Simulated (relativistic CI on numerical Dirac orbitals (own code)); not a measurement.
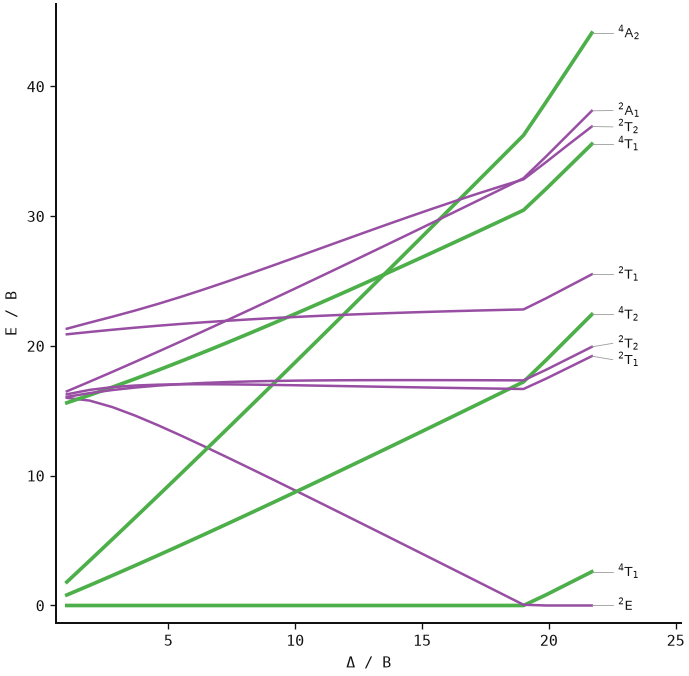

Energies of the terms of d³ in a tetrahedral field as Δ is swept, with B = 490 cm⁻¹, C = 1,910 cm⁻¹. Parametric ligand-field model of a d shell (Racah B and C, crystal field, no spin-orbit coupling), computed by exact diagonalisation. Parity subscripts are left off.

Describe the ground state along the sweep.

The ground state changes: ⁴T₁ from Δ/B = 1.00, then ²E from Δ/B = 19.9. This is a change of spin, from S = 1.5 to S = 0.5, between Δ/B = 19.0 and Δ/B = 19.9. At Δ/B = 18.1 the lowest spin-allowed transitions from ⁴T₁ go to ⁴T₂ at 8,020 cm⁻¹ (1250 nm), ⁴T₁ at 14,500 cm⁻¹ (689 nm) and ⁴A₂ at 16,900 cm⁻¹ (592 nm).
